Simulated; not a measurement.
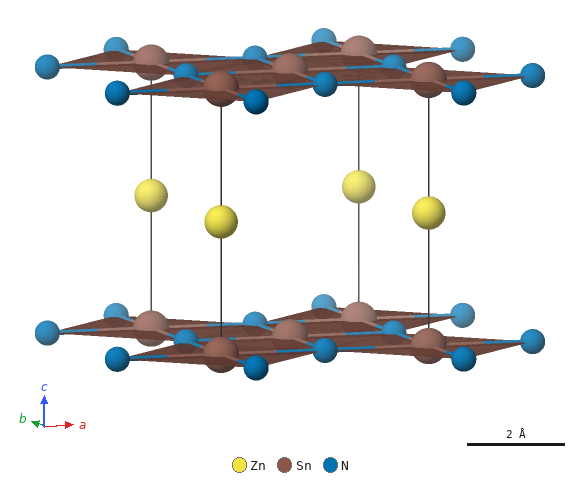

Solid ZnSn2N2 (a generated structure, set up in P4/mmm), before the relaxation. The picture is a polyhedral view of the cell of the calculation, seen slightly off an axis.

These are results of DFT PBE, scalar-relativistic, plane waves, PAW; settings changed, not measurements.

Input
```yaml
crystal:
  lattice:
    - [4.550439293, 0.0, 0.0]
    - [0.0, 4.550439293, 0.0]
    - [0.0, 0.0, 5.5699771231]
  atoms:
    - { symbol: Zn, position: [0.0, 0.0, 0.5] }
    - { symbol: Sn, position: [0.0, 0.0, 0.0] }
    - { symbol: Sn, position: [0.5, 0.5, 0.0] }
    - { symbol: "N", position: [0.0, 0.5, 0.0] }
    - { symbol: "N", position: [0.5, 0.0, 0.0] }
kpoints:
  mp_grid: { grid: [8, 8, 8] }
hamiltonian:
  xc: pbe
scf:
  occupations: { method: gaussian, width: 0.1 }
output:
  forces: true
  eigenvalues: true
  stress: true
relax:
  adjacent_minimum: "off"
  f_tol: 0.01
  max_steps: 80
  cell: { stress_tol: 0.05 }
accuracy: medium
```

Command:
```bash
dft run input.yaml --threads 1 --pin off --max-ram 2560MiB --backend cpu --events-out ev --progress --plain --runs-dir out
```

**Predict the outcome.**

After 2 accepted moves (3 points after the start) the energy has fallen by 1.7 meV per cell of the calculation. All forces vanish by symmetry, so only the cell relaxes. Pressure: −0.24 GPa at the start and 0.02 GPa at the end. The SCF was repeated once at an unchanged geometry on a basis and grid sized afresh for the cell, which shifted the energy by 0.4 meV per cell of the calculation at most. The atoms keep their places relative to the cell (all moves are under 0.005 Å). Cell: a = b 4.550 → 4.539 Å (−0.2 %), c 5.570 → 5.609 Å (+0.7 %). Volume +0.2 %. Near-neighbour distances that change, for instance: Sn2–N4 2.275 → 2.270 Å. The space group stays P4/mmm (No. 123). Cost: 31 s on 1 thread of Intel(R) Xeon(R) 6975P-C (Granite Rapids), with other jobs on the host, peak memory 0.55 GiB.

History of the run:

| step | E − E(0), meV/atom | pressure, GPa | volume, Å³/atom | note |
| --- | --- | --- | --- | --- |
| 0 | 0.00 | -0.24 | 23.067 |  |
| 1 | -0.33 | 0.08 | 23.021 |  |
| 2 | -0.27 | 0.01 | 23.115 |  |
| 3 | -0.35 | 0.02 | 23.115 | same geometry, new basis |

The structure at the end:

```xyz
5
Lattice="4.5393 0.0000 0.0000 0.0000 4.5393 0.0000 0.0000 0.0000 5.6091" Properties=species:S:1:pos:R:3 pbc="T T T"
Zn    4.5393    4.5393    2.8045
Sn    4.5393    4.5393    0.0000
Sn    2.2696    2.2696    0.0000
N     4.5393    2.2696    0.0000
N     2.2696    4.5393    0.0000
```
